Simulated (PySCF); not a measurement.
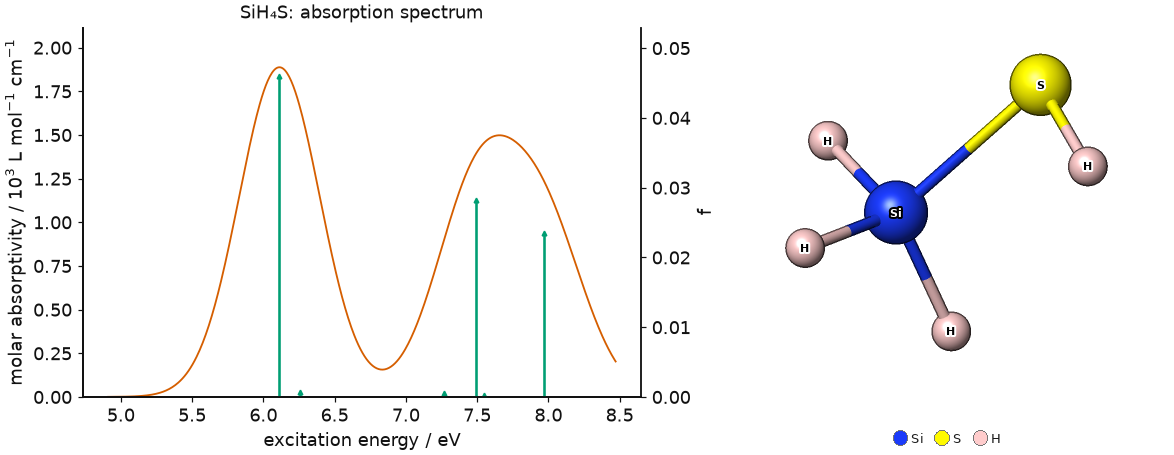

Computed absorption of SiH₄S, SMILES [SiH3]S. Vertical TDDFT excitations, PBE0/def2-SVPD (IEF-PCM acetone), PySCF, at a PBE0-D3(BJ)/def2-SVP geometry (no frequency check). Only the first 6 singlet excitations are included; each is broadened by a Gaussian of 1/e half-width 0.40 eV. Sticks give oscillator strengths (right axis).

Question: Does any vertical transition fall in the visible?

Answer: No singlet lies below 3.1 eV (beyond 400 nm), so at this level no vertical transition falls in the visible.

Question: List the transitions behind the spectrum.

Answer:
```tsv
state	E (eV)	λ (nm)	f	main character
S1	6.11	203	0.046	HOMO → LUMO (96 %)
S2	6.25	198	0.001	HOMO → LUMO+1 (91 %)
S3	7.27	171	0.001	HOMO → LUMO+2 (98 %)
S4	7.49	165	0.028	HOMO → LUMO+3 (91 %)
S5	7.55	164	0.000	HOMO → LUMO+4 (93 %)
S6	7.97	156	0.024	HOMO → LUMO+5 (97 %)
```

Note: states above the negative HOMO energy depend on the basis; core orbitals are frozen in the response.

The TDDFT PBE0/def2-SVPD run behind this (6 atoms in its input) took 5.7 s on one thread (processor not recorded).
